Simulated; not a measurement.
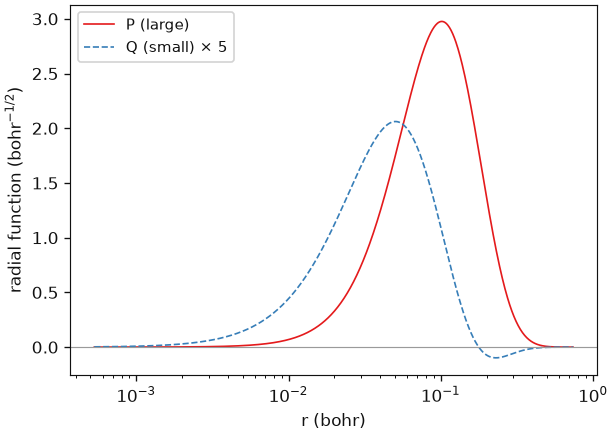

The Am⁷⁴⁺ ion; electrons: [Ar] 3d2 4f1 (3d3/2: 2, 4f5/2: 1). All numbers are computed, not measured: Dirac Kohn-Sham, PBE, spin-unpolarised, spherical densities, point nucleus (the in-house radial solver).

The plot shows the large and small radial components of the 3d3/2 spinor.

> What does the plot show?

The spinor has κ = 2: the large component has l = 2 and 0 radial nodes, the small one has l = 1. The small component carries 1.1 % of the norm; ⟨r⟩ = 0.120 bohr and the eigenvalue is −9550 eV.

The run behind this took 0.08 s (wall time) on one thread (processor not recorded).
